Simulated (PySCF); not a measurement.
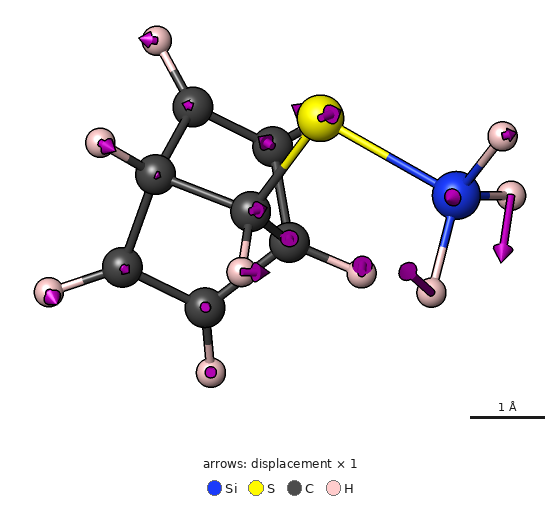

A relaxation of C7H10SSi. The starting structure is drawn; purple arrows show the displacements, at their true length. The two geometries are superimposed by the best rigid fit.

The picture is a ball-and-stick view, seen at a tilt.

The start comes from GFN2-xTB. Its atoms were then displaced at random by about 0.01 Å.

Method: PBE0-D3(BJ)/def2-SVP geometry optimisation, gas phase (PySCF 2.14.0, density-fitted response routines). 

Question: Atoms of which element are displaced furthest, and by how much?

Answer: Hydrogen: up to 1.11 Å, against 0.47 Å for sulfur.

Question: What happened in the run?

Answer: The atom that moves furthest after the best rigid fit is an H atom (1.11 Å). By element the largest moves are H 1.11 Å, S 0.47 Å, C 0.35 Å, Si 0.33 Å. Some distances before and after: H–Si 1.438 → 1.496 Å, C–C 1.494 → 1.551 Å, C–C 1.524 → 1.555 Å, S–Si 2.165 → 2.138 Å. Among the angles between lasting bonds that change: S–Si–H 107.0° → 111.8°, H–Si–H 114.6° → 109.9°, C–C–H 121.2° → 116.9°. Among other motions, torsion angles change about C–S by about 35°. After 13 geometry steps the energy has fallen by 30.3 kJ/mol.

Run time: the PBE0-D3(BJ)/def2-SVP geometry optimisation behind this (19 atoms in its input) took 6.5 min on one thread of Intel Xeon Platinum 8175M, with a peak memory of 0.87 GiB. The host was shared with other jobs.
